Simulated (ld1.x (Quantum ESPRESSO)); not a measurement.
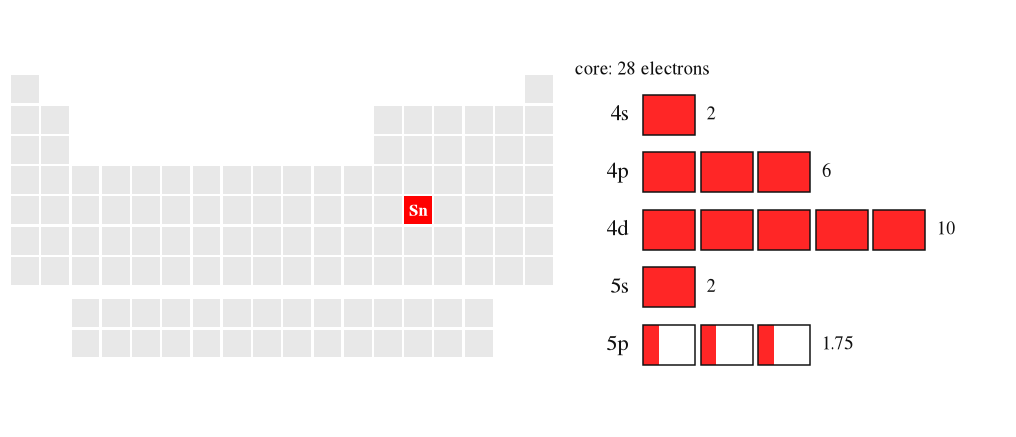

Fig. 1: Left, the place of tin in the periodic table; right, the valence shells of the reference configuration: a box for each of the 2l + 1 orbitals, shaded by the share of the shell that is filled, with the electron count at the right.

## Pseudopotential generation for Sn (part 1 of 2)

- system: tin (Sn, Z = 50), core [Ar] 3d10, reference valence 4s2 4p6 4d10 5s2 5p1.75 (an ion of charge +0.25), valence charge 22.
- method: TM potential, PBE, scalar-relativistic, made with ld1.x (Quantum ESPRESSO) 7.5

**Input file**
```
 &input
   title='Sn', zed=50., rel=1, dft='PBE', iswitch=3,
   config='[Kr] 4d10 5s2 5p1.75',
   nld=3, rlderiv=1.65, eminld=-12.0, emaxld=5.0, deld=0.04
 /
 &inputp
   pseudotype=2, tm=.true., lloc=2,
   nlcc=.false.,
   file_pseudopw='Sn.UPF', file_wfcaegen='ae.wfc', file_wfcncgen='nc.wfc', file_beta='beta', file_chi='chi'
 /
3
4S  1  0   2.00   0.00  1.45  1.45  0.0
4P  2  1   6.00   0.00  1.50  1.50  0.0
4D  3  2  10.00   0.00  1.40  1.40  0.0
 &test
   configts(1)='4s2 4p6 4d10 5s2 5p1.75'
 /
```

**Input of the test run**
```
 &input
   title='Sn', zed=50., rel=1, dft='PBE', iswitch=2,
   config='[Kr] 4d10 5s2 5p1.75'
 /
 &test
   file_pseudo='Sn.UPF', nconf=8,
   configts(1)='4s2 4p6 4d10 5s2 5p1.75',
   configts(2)='4s2 4p6 4d10 5s2 5p2',
   configts(3)='4s2 4p6 4d10 5s2 5p1',
   configts(4)='4s2 4p6 4d10 5s2 5p0',
   configts(5)='4s2 4p6 4d10 5s2 5p2.3',
   configts(6)='4s2 4p6 4d10 5s0 5p0',
   configts(7)='4s2 4p6 4d10 5s1 5p0',
   configts(8)='4s2 4p5 4d10 5s2 5p2'
 /
```

Hardware: 1 CPU thread, shared host.

Command:
```bash
ld1.x < Sn.in > Sn.out
```

**The program's output**
```
     Program LD1 v.7.5
     --------------------------- All-electron run ----------------------------

     Sn
     scalar relativistic calculation

     atomic number is 50.00
     dft =PBE   lsd =0 sic =0 latt =0  beta=0.20 tr2=1.0E-14
     Exchange-correlation= PBE
                           (   1   4   3   4   0   0   0)
     mesh =1243 r(mesh) = 100.78374 a.u. xmin = -7.00 dx = 0.01250
     1 Ry =  13.60569312 eV, c = 137.03599908

     n l     nl                  e(Ry)          e(Ha)          e(eV)
     1 0     1S 1( 2.00)     -2132.6445     -1066.3223    -29016.1072
     2 0     2S 1( 2.00)      -322.0668      -161.0334     -4381.9414
     2 1     2P 1( 6.00)      -289.1279      -144.5640     -3933.7856
     3 0     3S 1( 2.00)       -62.2593       -31.1296      -847.0806
     3 1     3P 1( 6.00)       -51.4962       -25.7481      -700.6416
     4 0     4S 1( 2.00)        -9.9781        -4.9891      -135.7591
     4 1     4P 1( 6.00)        -6.7273        -3.3636       -91.5294
     3 2     3D 1(10.00)       -34.9306       -17.4653      -475.2554
     4 2     4D 1(10.00)        -2.0334        -1.0167       -27.6655
     5 0     5S 1( 2.00)        -0.8997        -0.4499       -12.2415
     5 1     5P 1( 1.75)        -0.3836        -0.1918        -5.2189

     final scf error:  8.9E-15 reached in  29 iterations

     Etot =  -12354.329143 Ry,   -6177.164572 Ha, -168089.211061 eV

     Ekin =   12899.078602 Ry,    6449.539301 Ha,  175500.905028 eV
     Encl =  -29868.637391 Ry,  -14934.318695 Ha, -406383.514340 eV
     Eh   =    4944.669111 Ry,    2472.334556 Ha,   67275.650520 eV
     Exc  =    -329.439465 Ry,    -164.719733 Ha,   -4482.252269 eV

     normalization and overlap integrals

     s(1S/1S) =  1.000000  <r> =   0.0291  <r2> =    0.0011  r(max) =   0.0188
     s(2S/2S) =  1.000000  <r> =   0.1255  <r2> =    0.0186  r(max) =   0.1054
     s(2P/2P) =  1.000000  <r> =   0.1096  <r2> =    0.0147  r(max) =   0.0853
     s(3S/3S) =  1.000000  <r> =   0.3393  <r2> =    0.1317  r(max) =   0.3090
     s(3P/3P) =  1.000000  <r> =   0.3377  <r2> =    0.1323  r(max) =   0.3013
     s(4S/4S) =  1.000000  <r> =   0.8186  <r2> =    0.7582  r(max) =   0.7412
     s(4P/4P) =  1.000000  <r> =   0.8859  <r2> =    0.8969  r(max) =   0.7890
     s(3D/3D) =  1.000000  <r> =   0.3146  <r2> =    0.1175  r(max) =   0.2498
     s(4D/4D) =  1.000000  <r> =   1.0986  <r2> =    1.4366  r(max) =   0.8829
     s(5S/5S) =  1.000000  <r> =   2.3750  <r2> =    6.4353  r(max) =   2.0147
     s(5P/5P) =  1.000000  <r> =   3.1456  <r2> =   11.5194  r(max) =   2.5231

     ------------------------ End of All-electron run ------------------------

     --------------------- Generating NC pseudopotential ---------------------

      Generating local pot.: lloc=2, matching radius rcloc =   1.4000

      Wfc   4S  rcut= 1.438  Using Troullier-Martins method

      Wfc   4P  rcut= 1.511  Using Troullier-Martins method

     ------------------- End of pseudopotential generation -------------------

     --------------------------- All-electron run ----------------------------

     Sn
     scalar relativistic calculation

     atomic number is 50.00
     dft =PBE   lsd =0 sic =0 latt =0  beta=0.20 tr2=1.0E-14
     Exchange-correlation= PBE
                           (   1   4   3   4   0   0   0)
     mesh =1243 r(mesh) = 100.78374 a.u. xmin = -7.00 dx = 0.01250
     1 Ry =  13.60569312 eV, c = 137.03599908

     n l     nl                  e(Ry)          e(Ha)          e(eV)
     1 0     1S 1( 2.00)     -2132.6445     -1066.3223    -29016.1072
     2 0     2S 1( 2.00)      -322.0668      -161.0334     -4381.9414
     2 1     2P 1( 6.00)      -289.1279      -144.5640     -3933.7856
     3 0     3S 1( 2.00)       -62.2593       -31.1296      -847.0806
     3 1     3P 1( 6.00)       -51.4962       -25.7481      -700.6416
     4 0     4S 1( 2.00)        -9.9781        -4.9891      -135.7591
     4 1     4P 1( 6.00)        -6.7273        -3.3636       -91.5294
     3 2     3D 1(10.00)       -34.9306       -17.4653      -475.2554
     4 2     4D 1(10.00)        -2.0334        -1.0167       -27.6655
     5 0     5S 1( 2.00)        -0.8997        -0.4499       -12.2415
     5 1     5P 1( 1.75)        -0.3836        -0.1918        -5.2189

     final scf error:  8.9E-15 reached in  29 iterations

     Etot =  -12354.329143 Ry,   -6177.164572 Ha, -168089.211061 eV

     Ekin =   12899.078602 Ry,    6449.539301 Ha,  175500.905028 eV
     Encl =  -29868.637391 Ry,  -14934.318695 Ha, -406383.514340 eV
     Eh   =    4944.669111 Ry,    2472.334556 Ha,   67275.650520 eV
     Exc  =    -329.439465 Ry,    -164.719733 Ha,   -4482.252269 eV

     normalization and overlap integrals

     s(1S/1S) =  1.000000  <r> =   0.0291  <r2> =    0.0011  r(max) =   0.0188
     s(2S/2S) =  1.000000  <r> =   0.1255  <r2> =    0.0186  r(max) =   0.1054
     s(2P/2P) =  1.000000  <r> =   0.1096  <r2> =    0.0147  r(max) =   0.0853
     s(3S/3S) =  1.000000  <r> =   0.3393  <r2> =    0.1317  r(max) =   0.3090
     s(3P/3P) =  1.000000  <r> =   0.3377  <r2> =    0.1323  r(max) =   0.3013
     s(4S/4S) =  1.000000  <r> =   0.8186  <r2> =    0.7582  r(max) =   0.7412
     s(4P/4P) =  1.000000  <r> =   0.8859  <r2> =    0.8969  r(max) =   0.7890
     s(3D/3D) =  1.000000  <r> =   0.3146  <r2> =    0.1175  r(max) =   0.2498
     s(4D/4D) =  1.000000  <r> =   1.0986  <r2> =    1.4366  r(max) =   0.8829
     s(5S/5S) =  1.000000  <r> =   2.3750  <r2> =    6.4353  r(max) =   2.0147
     s(5P/5P) =  1.000000  <r> =   3.1456  <r2> =   11.5194  r(max) =   2.5231

     ------------------------ End of All-electron run ------------------------

     Computing logarithmic derivative in   1.65988

       Warning: n=1, l=0 expected 0 nodes, found 1
       Setting wfc to zero for this iteration
       (This warning will only be printed once per wavefunction)

       Warning: n=2, l=1 expected 0 nodes, found 1
       Setting wfc to zero for this iteration
       (This warning will only be printed once per wavefunction)

       Warning: n=2, l=0 expected 1 nodes, found 2
       Setting wfc to zero for this iteration
       (This warning will only be printed once per wavefunction)

     Computing logarithmic derivative in   1.65988
     Computing the partial wave expansion
     R is outside the sphere for l=    0 j= 0.00
     R is outside the sphere for l=    1 j= 0.00
       no projector for channel:   2

     ---------------------- Testing the pseudopotential ----------------------

     Sn
     scalar relativistic calculation

     atomic number is 50.00   valence charge is 22.00
     dft =PBE   lsd =0 sic =0 latt =0  beta=0.20 tr2=1.0E-14
     mesh =1243 r(mesh) = 100.78374 xmin = -7.00 dx = 0.01250

     n l     nl             e AE (Ry)        e PS (Ry)    De AE-PS (Ry)
     1 0     4S   1( 2.00)       -9.97811       -9.97810       -0.00001
     2 1     4P   1( 6.00)       -6.72729       -6.72729       -0.00000
     3 2     4D   1(10.00)       -2.03338       -2.03340        0.00002
     2 0     5S   1( 2.00)       -0.89974       -1.11225        0.21252  !
     3 1     5P   1( 1.75)       -0.38358       -0.39378        0.01019  !

     eps = 6.2E-15  iter = 23

     Etot =  -12354.329143 Ry,   -6177.164572 Ha, -168089.211061 eV
     Etotps =  -437.098424 Ry,    -218.549212 Ha,   -5947.027015 eV

     Ekin =     157.339468 Ry,      78.669734 Ha,    2140.712518 eV
     Encl =    -953.160016 Ry,    -476.580008 Ha,  -12968.402677 eV
     Ehrt =     364.448985 Ry,     182.224493 Ha,    4958.581050 eV
     Ecxc =     -35.797219 Ry,     -17.898610 Ha,    -487.045977 eV
     Epseu=      30.070359 Ry,      15.035179 Ha,     409.128070 eV

     ---------------------- End of pseudopotential test ----------------------
```

**Output of the test run (extracts)**
```
     ---------------------- Testing the pseudopotential ----------------------

     Sn
     scalar relativistic calculation

     atomic number is 50.00   valence charge is 22.00
     dft =PBE   lsd =0 sic =0 latt =0  beta=0.20 tr2=1.0E-14
     mesh =1243 r(mesh) = 100.78374 xmin = -7.00 dx = 0.01250

     n l     nl             e AE (Ry)        e PS (Ry)    De AE-PS (Ry)
     1 0     4S   1( 2.00)       -9.97811       -9.97810       -0.00001
     2 1     4P   1( 6.00)       -6.72729       -6.72729       -0.00000
     3 2     4D   1(10.00)       -2.03338       -2.03340        0.00002
     2 0     5S   1( 2.00)       -0.89974       -1.11225        0.21252  !
     3 1     5P   1( 1.75)       -0.38358       -0.39378        0.01019  !

     eps = 6.1E-15  iter = 23

     Etot =  -12354.329143 Ry,   -6177.164572 Ha, -168089.211061 eV
     Etotps =  -437.098423 Ry,    -218.549212 Ha,   -5947.027012 eV

     Ekin =     157.339468 Ry,      78.669734 Ha,    2140.712522 eV
     Encl =    -953.160016 Ry,    -476.580008 Ha,  -12968.402678 eV
     Ehrt =     364.448985 Ry,     182.224493 Ha,    4958.581050 eV
     Ecxc =     -35.797219 Ry,     -17.898610 Ha,    -487.045977 eV
     Epseu=      30.070359 Ry,      15.035179 Ha,     409.128070 eV

     ---------------------- End of pseudopotential test ----------------------

     ---------------------- Testing the pseudopotential ----------------------

     Sn
     scalar relativistic calculation

     atomic number is 50.00   valence charge is 22.00
     dft =PBE   lsd =0 sic =0 latt =0  beta=0.20 tr2=1.0E-14
     mesh =1243 r(mesh) = 100.78374 xmin = -7.00 dx = 0.01250

     n l     nl             e AE (Ry)        e PS (Ry)    De AE-PS (Ry)
     1 0     4S   1( 2.00)       -9.84368       -9.84099       -0.00269
     2 1     4P   1( 6.00)       -6.59284       -6.58992       -0.00291
     3 2     4D   1(10.00)       -1.89914       -1.89596       -0.00318
     2 0     5S   1( 2.00)       -0.77532       -0.98171        0.20638  !
     3 1     5P   1( 2.00)       -0.27151       -0.27961        0.00810  !

     eps = 3.6E-15  iter = 22

     Etot =  -12354.410875 Ry,   -6177.205437 Ha, -168090.323077 eV
     Etotps =  -437.182453 Ry,    -218.591227 Ha,   -5948.170299 eV
     dEtot_ae =      -0.081732 Ry
     dEtot_ps =      -0.084030 Ry,   Delta E=       0.002298 Ry

     Ekin =     157.409157 Ry,      78.704578 Ha,    2141.660683 eV
     Encl =    -956.175764 Ry,    -478.087882 Ha,  -13009.434012 eV
     Ehrt =     367.425188 Ry,     183.712594 Ha,    4999.074352 eV
     Ecxc =     -35.888347 Ry,     -17.944174 Ha,    -488.285838 eV
     Epseu=      30.047313 Ry,      15.023656 Ha,     408.814516 eV

     ---------------------- End of pseudopotential test ----------------------

     ---------------------- Testing the pseudopotential ----------------------

     Sn
     scalar relativistic calculation

     atomic number is 50.00   valence charge is 22.00
     dft =PBE   lsd =0 sic =0 latt =0  beta=0.20 tr2=1.0E-14
     mesh =1243 r(mesh) = 100.78374 xmin = -7.00 dx = 0.01250

     n l     nl             e AE (Ry)        e PS (Ry)    De AE-PS (Ry)
     1 0     4S   1( 2.00)      -10.43088      -10.43883        0.00794  !
     2 1     4P   1( 6.00)       -7.18006       -7.18884        0.00878  !
     3 2     4D   1(10.00)       -2.48469       -2.49449        0.00981  !
     2 0     5S   1( 2.00)       -1.30909       -1.54343        0.23434  !
     3 1     5P   1( 1.00)       -0.75374       -0.77090        0.01716  !

     eps = 2.3E-15  iter = 31

     Etot =  -12353.905608 Ry,   -6176.952804 Ha, -168083.448573 eV
     Etotps =  -436.664589 Ry,    -218.332294 Ha,   -5941.124395 eV
     dEtot_ae =       0.423535 Ry
     dEtot_ps =       0.433834 Ry,   Delta E=      -0.010299 Ry

     Ekin =     157.031973 Ry,      78.515987 Ha,    2136.528839 eV
     Encl =    -943.021812 Ry,    -471.510906 Ha,  -12830.465377 eV
     Ehrt =     354.673639 Ry,     177.336819 Ha,    4825.580688 eV
     Ecxc =     -35.490637 Ry,     -17.745318 Ha,    -482.874715 eV
     Epseu=      30.142247 Ry,      15.071124 Ha,     410.106169 eV

     ---------------------- End of pseudopotential test ----------------------
```

(Continued in part 2.) Outcome of the run: generated; the pseudo-atom misses its reference levels by up to 2.89 eV (5s, which has no pseudo-wave of its own); ld1.x warns of wrong node counts.

The run behind this needed 3.3 s (wall time) on one thread (processor not recorded).
